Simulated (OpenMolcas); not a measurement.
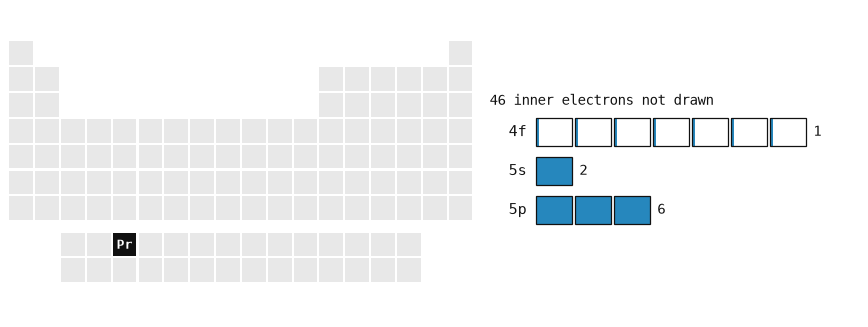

**Figure 1.** Left, the place of praseodymium in the periodic table; right, the outer shells of the leading configuration of the lowest level: a box for each of the 2l + 1 orbitals, shaded by the share of the shell that is filled, with the electron count at the right.

# Multiconfigurational calculation, with input and output: Pr⁴⁺ complex

Pr⁴⁺ with 2 ligands (F; linear, 1.94 Å), with no charges around it. Computed at this level: state-averaged SS-CASPT2, IPEA shift 0.25, imaginary shift 0.1 hartree, closed shells 5s 5p of the metal and the valence shells of the ligands correlated, active space 1 electron in the shell 4f, basis ANO-RCC-VDZP on the metal and ANO-RCC-VDZP on the ligands, DKH2 scalar Hamiltonian, spin-orbit coupling by RASSI with atomic mean-field integrals (OpenMolcas).

### Input file
```
&GATEWAY
Coord
3

Pr 0.0 0.0 0.0
F 0.000000 0.000000 1.940000
F 0.000000 0.000000 -1.940000
Basis=Pr.ANO-RCC-VDZP,F.ANO-RCC-VDZP
Group=XYZ
NoMove
AngMom=0.0 0.0 0.0
AMFI
RICD
&SEWARD
&RASSCF
FileOrb=start.orb
Symmetry=2
Spin=2
nActEl=1 0 0
Inactive=20 17
Ras2=0 7
CIRoot=7 7 1
SDav=7
CIMx=300
Iter=150 100
PrWF=0.3
OrbListing=Nothing
MaxOrb=0
LevShft=1.0
>>> COPY $Project.JobIph JOB001
&RASSI
NrOfJobIphs=1 7
1 2 3 4 5 6 7
IphNames
JOB001
EJob
SpinOrbit
DIPRint=1.0
SOCoupling=1000.0
Subsets=2
Property=9
'ANGMOM' 1 'ANGMOM' 2 'ANGMOM' 3 'MLTPL  1' 1 'MLTPL  1' 2 'MLTPL  1' 3
'AMFI' 1 'AMFI' 2 'AMFI' 3
SOProperty=3
'ANGMOM' 1 'ANGMOM' 2 'ANGMOM' 3
>>> COPY JOB001 $Project.JobIph
&CASPT2
Multistate=7 1 2 3 4 5 6 7
NoMult
Frozen=15 10
IPEA=0.25
Imaginary=0.1
MaxIter=60
WThr=0.0 0.3 0.05
PrWF=0.5
NoMix
```

The file start.orb holds starting orbitals from an earlier step. A driver script formed the levels outside the program, from RASSI's spin-orbit matrix and the CASPT2 energies (for multi-state variants, the effective Hamiltonian), averaged over the components of each term or state. The log and the time are those of the CASPT2 step.

Run as:
```bash
OMP_NUM_THREADS=1 MOLCAS_MEM=2457 MOLCAS_PROJECT=a pymolcas a.inp > a.log  # once for each step of the input, in one work folder
```

### Log (extracts)
```
--- CASPT2 ---
Orbital specifications:
      -----------------------

      Symmetry species                           1   2
                                                ag  au
      Frozen orbitals                           15  10
      Inactive orbitals                          5   7
      Active orbitals                            0   7
      Secondary orbitals                        30  22
      Deleted orbitals                           0   0
      Number of basis functions                 50  46
Type of calculation                        SS-CASPT2
      Fock operator                              state-specific
      IPEA shift                                 0.25
      Real shift                                 0.00
      Imaginary shift                            0.10
      The input orbitals will be transformed to quasi-canonical
Reference energy:       -9428.1902775943
      E2 (Non-variational):      -0.7208061215
      Shift correction:          -0.0008794106
      E2 (Variational):          -0.7216855321
      Total energy:           -9428.9119631264
      Residual norm:              0.0000003857
      Reference weight:           0.81765
      Contributions to the CASPT2 correlation energy
      Active & Virtual Only:          0.0000000000
      One Inactive Excited:          -0.0279891852
      Two Inactive Excited:          -0.6928169362
Reference energy:       -9428.1902775943
      E2 (Non-variational):      -0.7208061215
      Shift correction:          -0.0008794106
      E2 (Variational):          -0.7216855321
      Total energy:           -9428.9119631264
      Residual norm:              0.0000003857
      Reference weight:           0.81765
      Contributions to the CASPT2 correlation energy
      Active & Virtual Only:          0.0000000000
      One Inactive Excited:          -0.0279891852
      Two Inactive Excited:          -0.6928169362
::    CASPT2 Root  1     Total energy:  -9428.91196313
::    CASPT2 Root  2     Total energy:  -9428.91196313
::    CASPT2 Root  3     Total energy:  -9428.90929844
::    CASPT2 Root  4     Total energy:  -9428.90929647
::    CASPT2 Root  5     Total energy:  -9428.88869145
::    CASPT2 Root  6     Total energy:  -9428.88869162
::    CASPT2 Root  7     Total energy:  -9428.83821892
```

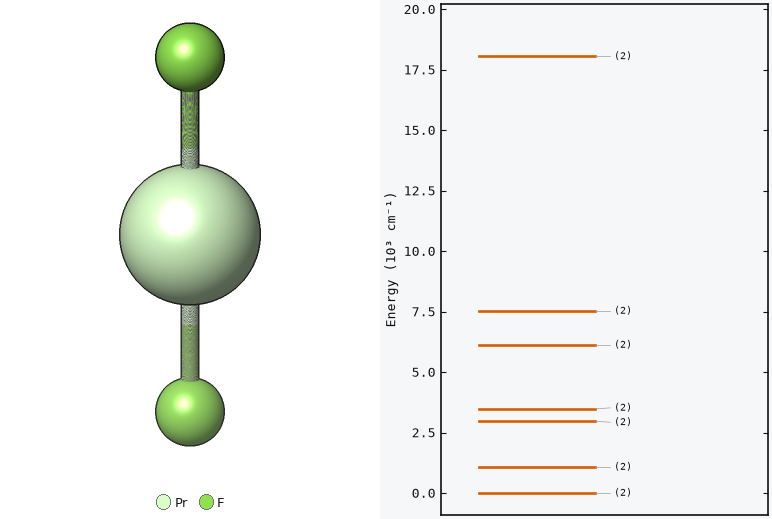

**Figure 2.** Pr⁴⁺ (4f) with 2 ligands, F⁻, at 1.94 Å (arrangement: linear, D∞h), and its levels. Labels give the representation in O, Td, D4 or D3 as the site allows (double group for half-integer spin) where it could be assigned and, in brackets, the degeneracy; spin-free states, where drawn, share the zero of the spin-orbit levels. The ground level is a Kramers doublet, 100 % from states of spin multiplicity 2. Its principal g values are 0.00, 0.00 and 4.21, easy-axis. The next level lies at 1,080 cm⁻¹.

### Key numbers

```tsv
quantity	value
outcome	converged
energy of the lowest spin-free term	−9428.91196 hartree
energy of the lowest spin-orbit level	−9428.91954 hartree
CASPT2 correlation energy	−0.7217 hartree
largest spread among components of a term	0.4 cm⁻¹
lowest reference weight	0.818
hardware	1 thread of Arm Neoverse V2, 24 GiB of memory available, shared host
wall time	4.3 s
peak memory	0.6 GiB
```

### Remarks

To bear in mind: covalent bonds, ligand orbitals missing from the active space; distances are set from ionic radii, not optimised.
